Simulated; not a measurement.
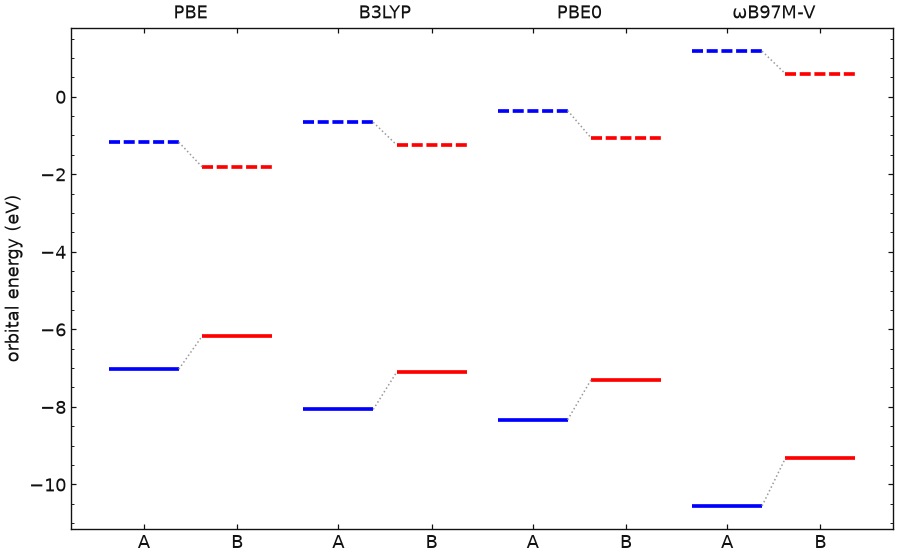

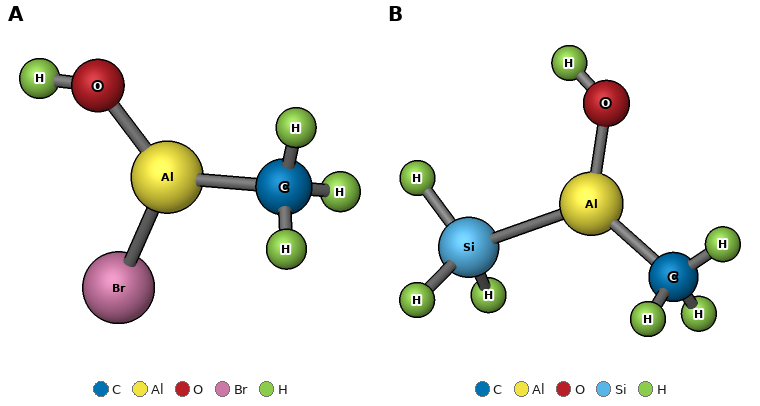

One change: A, CH₄AlBrO (SMILES [CH3][Al]([OH])[Br]), becomes B, CH₇AlOSi (SMILES [CH3][Al]([OH])[SiH3]). Br on Al is replaced by SiH₃. HOMO (solid) and LUMO (dashed) computed in def2-TZVPP at PBE0-D4/def2-TZVP geometries, both minima by their frequencies, gas phase. Empty levels above zero depend strongly on the basis.

**What does the change do to HOMO and LUMO?**

PBE: the HOMO rises by 0.85 eV, the LUMO falls by 0.64 eV, and the separation goes from 5.85 to 4.36 eV. B3LYP: the HOMO rises by 0.96 eV, the LUMO falls by 0.58 eV, and the separation goes from 7.41 to 5.87 eV. PBE0: the HOMO rises by 1.03 eV, the LUMO falls by 0.70 eV, and the separation goes from 7.98 to 6.24 eV. ωB97M-V: the HOMO rises by 1.23 eV, the LUMO falls by 0.58 eV, and the separation goes from 11.73 to 9.92 eV.

**Do the functionals agree on the effect?**

They agree on the direction for both levels; the HOMO shift lies between 0.85 and 1.23 eV and the LUMO shift between −0.70 and −0.58 eV, while the separations themselves differ by up to 5.9 eV between functionals.
